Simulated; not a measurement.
# Hf2Br: structure types compared

Aim: relax 2 candidate structures of Hf2Br by the same steps and rank them by energy.

Computed with an electronic-structure code (DFT PBE, scalar-relativistic, plane waves, PAW, unless a step's input says otherwise).

## Step 1: The system as given

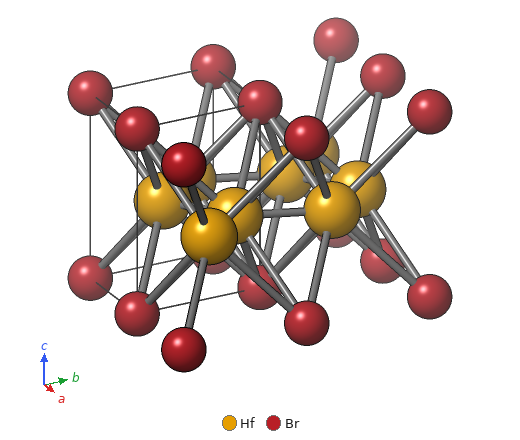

Start, viewed slightly off an axis; hafnium amber, bromine red. 2×2×1 cells are drawn. Atoms on the faces are drawn again on the opposite ones.

Coordinates:

```
CELL_PARAMETERS angstrom
4.10098 0.00000 0.00000
-2.05049 3.55156 0.00000
0.00000 0.00000 4.42797
ATOMIC_POSITIONS crystal
Hf 0.33333 0.66667 0.50000
Hf 0.66667 0.33333 0.50000
Br 0.00000 0.00000 0.00000
```

This is candidate A: AlB2 type (P6/mmm, No. 191).

## Step 2: Probe: one point at the start (candidate A)

File input.yaml:

```yaml
crystal:
  lattice:
    - [4.1009840064, 0.0, 0.0]
    - [-2.0504920032, 3.5515563301, 0.0]
    - [0.0, 0.0, 4.4279727644]
  atoms:
    - { symbol: Hf, position: [0.3333333333, 0.6666666667, 0.5] }
    - { symbol: Hf, position: [0.6666666667, 0.3333333333, 0.5] }
    - { symbol: Br, position: [0.0, 0.0, 0.0] }
basis:
  ecutwfc: 420
kpoints:
  mp_grid: { grid: [6, 6, 4] }
hamiltonian:
  xc: pbe
scf:
  occupations: { method: gaussian, width: 0.1 }
  lower_state_search: "off"
output:
  forces: true
  stress: true
  eigenvalues: true
```

On the command line:

```console
> dft run input.yaml --threads 1 --pin off --max-ram 2560MiB --backend cpu --events-out ev --progress --plain --runs-dir out
```

Log, shortened:

```text
[...]
SCF converged after 9 iterations
Free energy (F): -34218.954268 eV
[...]
E sigma→0 (E₀):  -34218.935556 eV
Entropy (-TS):   -0.037424 eV (-12.475 meV/atom)
Fermi energy:    16.829997 eV
[...]
--- Forces (eV/Å), atoms counted from 1 ---
  atom   1  Hf    -0.00000000     0.00000000     0.00000000
  atom   2  Hf     0.00000000    -0.00000000     0.00000000
  atom   3  Br    -0.00000000     0.00000000     0.00000000
[...]
--- Stress (GPa, compression-positive) ---
       37.679305      -0.000000       0.000000
        0.000000      37.679305       0.000000
        0.000000       0.000000      -1.570480
  P = ⅓ Tr σ = 24.5960 GPa (245.960 kbar)
--- Band table (eV; the first three rows and the last of 21) ---
[...]
```

It took 3.5 s on 1 thread of Arm Neoverse V1, shared host; peak memory 0.34 GiB.

The probe gives pressure 24.6 GPa, largest force 0.00 eV/Å, gap on this mesh none (metal). Stress or forces are large, so a loose relaxation on a coarse mesh comes first.

(Part 1 of 4 ends here.)
